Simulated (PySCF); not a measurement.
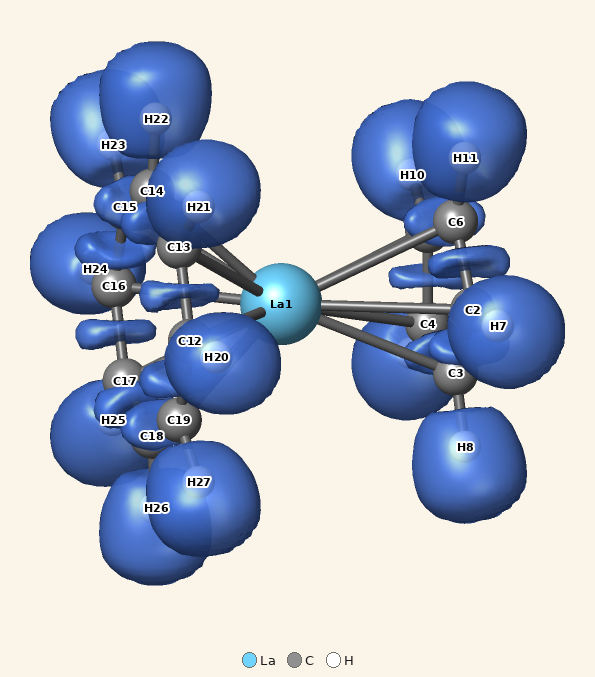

The picture shows: C₁₃H₁₃La (La(Cp)(COT)). Isosurface of the electron localisation function at 0.85 (blue), seen at a tilt. Core shells and regions of very low density are left out.

Core potentials replace the inner electrons of La.

Method: RKS TPSS, La lcecp-1-SVP with ECP46, C def2-SVP, H def2-SVP; non-relativistic Hamiltonian with scalar-relativistic core potentials where named; density fitting (PySCF).

```xyz
27

La    0.0002    0.0000    0.0872
C     1.2130    0.0000    2.6727
C     0.3749    1.1535    2.6722
C    -0.9809    0.7128    2.6716
C    -0.9809   -0.7128    2.6716
C     0.3749   -1.1535    2.6722
H     2.3062    0.0000    2.7110
H     0.7126    2.1932    2.7104
H    -1.8655    1.3553    2.7087
H    -1.8655   -1.3553    2.7087
H     0.7126   -2.1932    2.7104
C     1.8626    0.0000   -1.9141
C     1.3171   -1.3172   -1.9140
C    -0.0001   -1.8627   -1.9140
C    -1.3173   -1.3172   -1.9137
C    -1.8627    0.0000   -1.9139
C    -1.3173    1.3172   -1.9137
C    -0.0001    1.8627   -1.9140
C     1.3171    1.3172   -1.9140
H     2.9580    0.0000   -1.8600
H     2.0917   -2.0918   -1.8600
H    -0.0001   -2.9581   -1.8598
H    -2.0919   -2.0918   -1.8597
H    -2.9581    0.0000   -1.8597
H    -2.0919    2.0918   -1.8597
H    -0.0001    2.9581   -1.8598
H     2.0917    2.0918   -1.8600
```

Describe the localisation domains.

Answer. The ELF exceeds this value in 13 regions between bonded C–C atoms (shared pairs) and 13 regions around hydrogen nuclei.

Values along some short contacts:
C–C (1.43 Å): the ELF peaks at about 0.95 between the atoms, as expected for a covalent bond. C–La (2.73 Å): the ELF peaks at about 0.65 in the valence shell of C, 0.7 Å from its nucleus, and drops to about 0.15 between the two atoms.

Timing: the PySCF run behind this (27 atoms in its input) took 23 s (wall time) on 8 threads of Intel Xeon 6975P-C (Granite Rapids). The host was shared with other jobs, which can slow a run.
